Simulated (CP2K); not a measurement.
# BPH4F− (SMILES F[BH2-]P): a chain of runs

Wanted: a structure relaxation (PM6), then molecular dynamics (PM6) of BPH4F−. 

Program for the calculation: CP2K 2026.2.

1 further run of the same task is left out (it didn't finish).

### 1 Starting point

BPH4F−: 7 atoms, total charge -1, spin state singlet. SMILES: `F[BH2-]P`. The shape is that of a GFN2-xTB optimisation. This is one conformer, not always the lowest. The run starts from this shape.

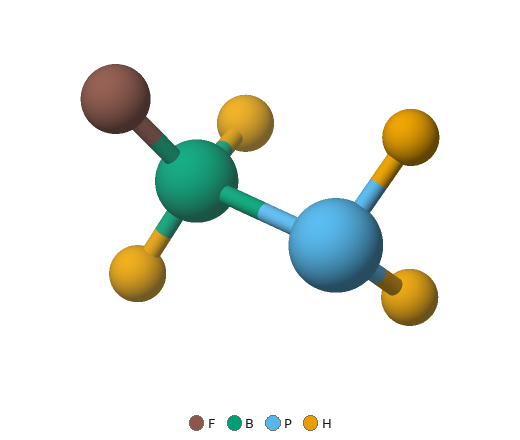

Viewed from a chosen angle; fluorine brown, boron teal, phosphorus blue, hydrogen amber.

### 2 A geometry optimisation at PM6 (run 1)

molecule.xyz reads:

```xyz
7

F     -1.738560    -0.717540     0.312240
B     -0.596340    -0.303470    -0.416790
P      0.980010    -0.156390     0.845530
H     -0.305490    -1.148250    -1.237630
H     -0.797480     0.785350    -0.907670
H      0.647050     1.042340     1.450960
H      1.810810     0.497950    -0.046640
```

job.inp reads:

```
&GLOBAL
   PROJECT_NAME job
   RUN_TYPE GEO_OPT
   PRINT_LEVEL LOW
&END
&FORCE_EVAL
   METHOD Quickstep
   &DFT
      CHARGE -1
      # Quickstep
      &QS
         METHOD PM6
         EPS_DEFAULT 1.0E-10
         &SE
            &COULOMB
               CUTOFF [angstrom] 50
               RC_RANGE [angstrom] 0
            &END
            &EXCHANGE
               CUTOFF [angstrom] 50
               RC_RANGE [angstrom] 0
            &END
         &END
      &END
      # cluster boundary conditions
      &POISSON
         PERIODIC NONE
         POISSON_SOLVER ANALYTIC
      &END
      &SCF
         SCF_GUESS ATOMIC
         EPS_SCF 1.0E-06
         MAX_SCF 150
         &DIAGONALIZATION
            ALGORITHM STANDARD
         &END
         &MIXING
            METHOD DIRECT_P_MIXING
            ALPHA 0.4
         &END
      &END
      # extra output
      &PRINT
         &MOMENTS
            PERIODIC F
            REFERENCE COM
            MAX_MOMENT 1
         &END
         &MULLIKEN OFF
         &END
         &HIRSHFELD OFF
         &END
      &END
   &END
   # structure
   &SUBSYS
      &CELL
         ABC 11.5 10.2 10.7
         PERIODIC NONE
      &END
      &TOPOLOGY
         COORD_FILE_NAME molecule.xyz
         COORD_FILE_FORMAT XYZ
         &CENTER_COORDINATES
         &END
      &END
   &END
&END
# ionic moves
&MOTION
   &GEO_OPT
      OPTIMIZER BFGS
      MAX_ITER 100
      MAX_FORCE 4.5E-04
      RMS_FORCE 3.0E-04
   &END
   # extra output
   &PRINT
      &TRAJECTORY
         &EACH
            GEO_OPT 1
         &END
      &END
      &FORCES ON
         &EACH
            GEO_OPT 1
         &END
      &END
      &RESTART OFF
      &END
      &RESTART_HISTORY OFF
      &END
   &END
&END
```

Launch:

```sh
$ OMP_NUM_THREADS=1 cp2k.psmp -i job.inp > job.out 2>&1
```

The program printed:

```text
CP2K| version string:                                       CP2K version 2026.2
[...]
 GLOBAL| Method name                                                        CP2K
[...]
 GLOBAL| Run type                                                        GEO_OPT
[...]
                             - Atoms:                                          7
[...]
                             - Spherical basis functions:                     21
[...]
 Number of electrons:                                                         20
[...]
     1 P_Mix/Diag. 0.40E+00    0.0     0.69349749       -21.8304662275 -2.18E+01
[...]
  *** SCF run converged in    18 steps ***
[...]
 ENERGY| Total FORCE_EVAL ( QS ) energy [hartree]            -26.668699140622259
[...]
 OPT| Step number                                                              0
[...]
 OPT| Total energy [hartree]                                      -26.6686991406
[...]
 OPT| Step number                                                             92
[...]
 OPT| Total energy [hartree]                                      -26.6851629656
[...]
 OPT| Step number                                                             93
[...]
 OPT| Total energy [hartree]                                      -26.6851635850
[...]
 ***                    GEOMETRY OPTIMIZATION COMPLETED                      ***
[...]
     8 DIIS/Diag.  0.43E-06    0.0     0.00000098       -26.6851635850 -7.30E-11
  *** SCF run converged in     8 steps ***
  Core-core repulsion energy [eV]:                            797.88035553086149
  Core Hamiltonian energy [eV]:                             -1211.57885525796155
  Two-electron integral energy [eV]:                         -624.88345971740830
  Electronic energy [eV]:                                   -1524.02058511666564
  Total energy [eV]:                                         -726.14022958580426
  Atomic reference energy [eV]:                               721.36813996126136
  Heat of formation [kcal/mol]:                              -110.04700976388612
[...]
 SE_DIPOLE| Moment [Debye]         -1.15993320      -1.25744212      -2.06446240
 SE_DIPOLE| Derivative [a.u.]       0.00000000       0.00000000       0.00000000
 ENERGY| Total FORCE_EVAL ( QS ) energy [hartree]            -26.685163584976898
[...]
```

Wall time 2.6 s (1 thread of Arm Neoverse N1, shared host); peak memory 0.14 GiB.

Steps, from the record of the run:

| step | energy from the first frame kept (eV) | largest force (eV/Å) |
| --- | --- | --- |
| 1 | 0.0000 | 0.5553 |
| 5 | -0.0615 | 0.1481 |
| 9 | -0.0646 | 0.0233 |
| 13 | -0.0651 | 0.0330 |
| 17 | -0.0687 | 0.0470 |
| 21 | -0.0696 | 0.1020 |
| 25 | -0.0701 | 0.0089 |
| 29 | -0.0706 | 0.0366 |
| 33 | -0.0428 | 0.9328 |
| 37 | -0.0716 | 0.0362 |
| 41 | -0.0720 | 0.0252 |
| 45 | -0.0316 | 1.0565 |
| 49 | -0.0733 | 0.0192 |
| 53 | -0.0746 | 0.0205 |
| 57 | -0.0389 | 1.0631 |
| 61 | -0.0790 | 0.0424 |
| 65 | -0.0834 | 0.0791 |
| 69 | 8.7147 | 38.7054 |
| 73 | 0.4407 | 3.8886 |
| 77 | -0.1237 | 0.5548 |
| 81 | -0.1395 | 0.1111 |
| 85 | -0.1453 | 0.1374 |
| 89 | -0.1518 | 0.1138 |
| 93 | -0.1527 | 0.0073 |
| 94 | -0.1527 | 0.0073 |

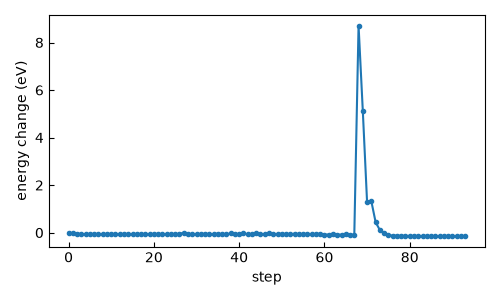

Energy along the run.

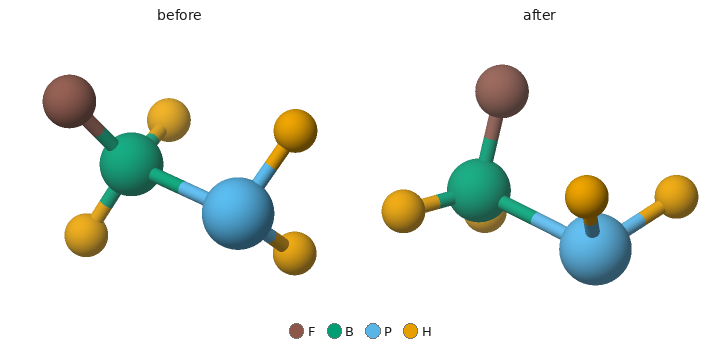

Before and after, at one scale.

After the run. Bond lengths: F1–B2 1.413 Å, B2–P3 2.086 Å, B2–H4 1.197 Å, B2–H5 1.197 Å, P3–H6 1.453 Å, P3–H7 1.453 Å. Angles: F1–B2–P3 97.1°, F1–B2–H4 111.1°, F1–B2–H5 111.1°, P3–B2–H4 110.4°, P3–B2–H5 110.4°, B2–P3–H6 100.8°, B2–P3–H7 100.8°, H4–B2–H5 115.3°, H6–P3–H7 100.0°.

### 3 A short trajectory at PM6 (NVT dynamics, thermostat CSVR) (run 2)

molecule.xyz reads:

```xyz
7

F      4.372195     5.762144     5.347227
B      5.165353     4.848115     4.617198
P      6.915732     5.084397     5.726880
H      4.748614     3.731849     4.727289
H      5.330095     5.223707     3.492882
H      6.412021     4.889188     7.076069
H      7.053032     6.531150     5.716065
```

qs.inp reads:

```
&FORCE_EVAL
  METHOD QUICKSTEP
  &DFT
    CHARGE -1
    &QS
      METHOD PM6
      EPS_DEFAULT 1.0E-10
      &SE
        &COULOMB
          CUTOFF [angstrom] 50
          RC_RANGE [angstrom] 0
        &END
        &EXCHANGE
          CUTOFF [angstrom] 50
          RC_RANGE [angstrom] 0
        &END
      &END
    &END
    &POISSON
      PERIODIC NONE
      POISSON_SOLVER ANALYTIC
    &END
    &SCF
      SCF_GUESS ATOMIC
      EPS_SCF 1.0E-06
      MAX_SCF 150
      &DIAGONALIZATION
        ALGORITHM STANDARD
      &END
      &MIXING
        METHOD DIRECT_P_MIXING
        ALPHA 0.4
      &END
    &END
    &PRINT
      &MOMENTS
        PERIODIC F
        REFERENCE COM
        MAX_MOMENT 1
      &END
      &MULLIKEN OFF
      &END
      &HIRSHFELD OFF
      &END
    &END
  &END
  &SUBSYS
    &CELL
      ABC 10.7 10.8 11.6
      PERIODIC NONE
    &END
    &TOPOLOGY
      COORD_FILE_NAME molecule.xyz
      COORD_FILE_FORMAT XYZ
      &CENTER_COORDINATES
      &END
    &END
  &END
&END

&MOTION
  &MD
    ENSEMBLE NVT
    STEPS 80
    TIMESTEP 0.25
    TEMPERATURE 800
    &THERMOSTAT
      TYPE CSVR
      REGION GLOBAL
      &CSVR
        TIMECON [fs] 50
      &END
    &END
  &END
  &PRINT
    &TRAJECTORY
      &EACH
        MD 1
      &END
    &END
    &FORCES ON
      &EACH
        MD 1
      &END
    &END
    &RESTART OFF
    &END
    &RESTART_HISTORY OFF
    &END
  &END
&END

&GLOBAL
  PROJECT_NAME qs
  RUN_TYPE MD
  PRINT_LEVEL LOW
  SEED 8270
&END
```

Launch:

```sh
$ OMP_NUM_THREADS=1 cp2k.psmp -i qs.inp > qs.out 2>&1
```

The program printed:

```text
CP2K| version string:                                       CP2K version 2026.2
[...]
 GLOBAL| Method name                                                        CP2K
[...]
 GLOBAL| Run type                                                             MD
[...]
                             - Atoms:                                          7
[...]
                             - Spherical basis functions:                     21
[...]
 Number of electrons:                                                         20
[...]
     1 P_Mix/Diag. 0.40E+00    0.0     0.84260256       -21.9172278705 -2.19E+01
[...]
  *** SCF run converged in    18 steps ***
[...]
 ENERGY| Total FORCE_EVAL ( QS ) energy [hartree]            -26.685163584884151
[...]
 MD| Step number                                                               1
[...]
     8 DIIS/Diag.  0.98E-07    0.0     0.00000019       -26.6704749725 -2.86E-11
  *** SCF run converged in     8 steps ***
  Core-core repulsion energy [eV]:                            794.03572552278524
  Core Hamiltonian energy [eV]:                             -1211.44304584265592
  Two-electron integral energy [eV]:                         -616.66642358624711
  Electronic energy [eV]:                                   -1519.77625763577953
  Total energy [eV]:                                         -725.74053211299440
  Atomic reference energy [eV]:                               721.36813996126136
  Heat of formation [kcal/mol]:                              -100.82976634358377
[...]
 SE_DIPOLE| Moment [Debye]         -0.88322705      -1.38676630      -1.73632871
 SE_DIPOLE| Derivative [a.u.]       0.00013812       0.00003881       0.00005629
 ENERGY| Total FORCE_EVAL ( QS ) energy [hartree]            -26.670474972486083
[...]
 MD| Temperature [K]                             440.910192           456.165192
[...]
```

Run time: 2 s. Hardware: 1 thread of Arm Neoverse N1, shared host; peak memory 0.14 GiB.

Steps, from the record of the run:

| step | potential energy change (eV) | largest force (eV/Å) | temperature (K) |
| --- | --- | --- | --- |
| 0 | 0.0000 | 0.0073 | 800 |
| 4 | 0.0198 | 0.7342 | 832 |
| 8 | 0.0669 | 1.2563 | 773 |
| 12 | 0.1207 | 1.4443 | 766 |
| 16 | 0.1687 | 1.3532 | 696 |
| 20 | 0.2158 | 1.3596 | 611 |
| 24 | 0.2762 | 1.8805 | 524 |
| 28 | 0.3497 | 2.6565 | 398 |
| 32 | 0.4185 | 3.2647 | 326 |
| 36 | 0.4613 | 3.4418 | 276 |
| 40 | 0.4737 | 3.1390 | 265 |
| 44 | 0.4762 | 2.5429 | 309 |
| 48 | 0.4937 | 2.0994 | 284 |
| 52 | 0.5219 | 2.2105 | 289 |
| 56 | 0.5385 | 2.1887 | 276 |
| 60 | 0.5242 | 2.0978 | 265 |
| 64 | 0.4848 | 1.8099 | 363 |
| 68 | 0.4450 | 1.6026 | 365 |
| 72 | 0.4254 | 1.7674 | 419 |
| 76 | 0.4189 | 2.1209 | 413 |
| 80 | 0.3997 | 2.2636 | 441 |

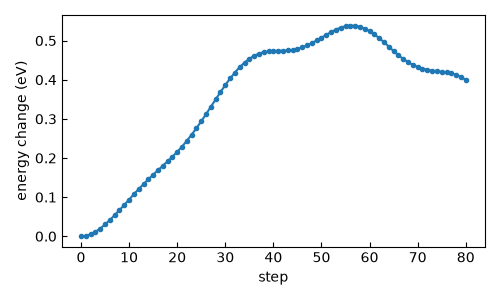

Energy along the run.

### 4 Results

| quantity | value |
| --- | --- |
| run 1, PM6: total energy at the end | -26.68516 Eh |
| run 1, PM6: heat of formation | -110.0 kcal/mol |
| run 2, PM6: potential energy of the last frame | -26.67047 Eh |

What this shows: The optimisation (run 1, PM6) took 93 steps. The run spans only 20 fs, so it is not equilibrated: the temperature averages 335 K over its second half, against 800 K at the start, as kinetic energy flows into the vibrations of a start near a minimum.
